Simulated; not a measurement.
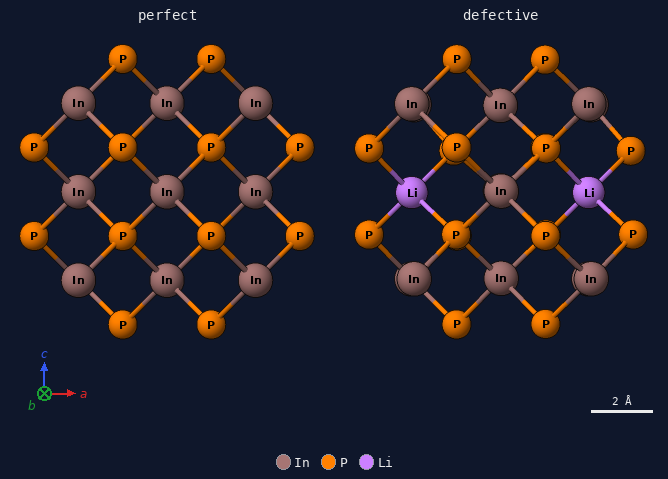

Left: perfect InP. Right: the same region with a pair of point defects, after relaxing the atoms in a supercell of 64 sites. Style: ball-and-stick. Shown: the atoms within 5.4 Å of one point, along the b axis.

Method: DFT, PBEsol, PAW, plane waves. Settings: plane-wave cutoff 420 eV; k-point mesh 1 × 1 × 1; mesh shifted by (0.25, 0.25, 0.25); no spin polarisation. Fermi-Dirac smearing of 0.01 eV. The axes drawn are those of the host's conventional cell.

Which defect is it?

Answer. Two indium atoms are replaced by lithium, the two sites 5.9 Å apart.

The charge state of the cell is 0.

What does the relaxation do around it?

Answer. One site: in the host the In atom has 4 P at 2.55 Å; the Li atom ends with 4 P at 2.41 to 2.47 Å. The other site: in the host the In atom has 4 P at 2.55 Å; the Li atom ends with 4 P at 2.41 to 2.47 Å. Of the host's atoms, a phosphorus atom moves furthest from its site, by 0.19 Å.

Run time: the PBEsol relaxation behind this (64 atoms in its input) took 3.7 s of wall time on one NVIDIA GB200 GPU, with 8 threads of Arm Neoverse V2. The machine was shared, so the time is rough. The program was a development build.
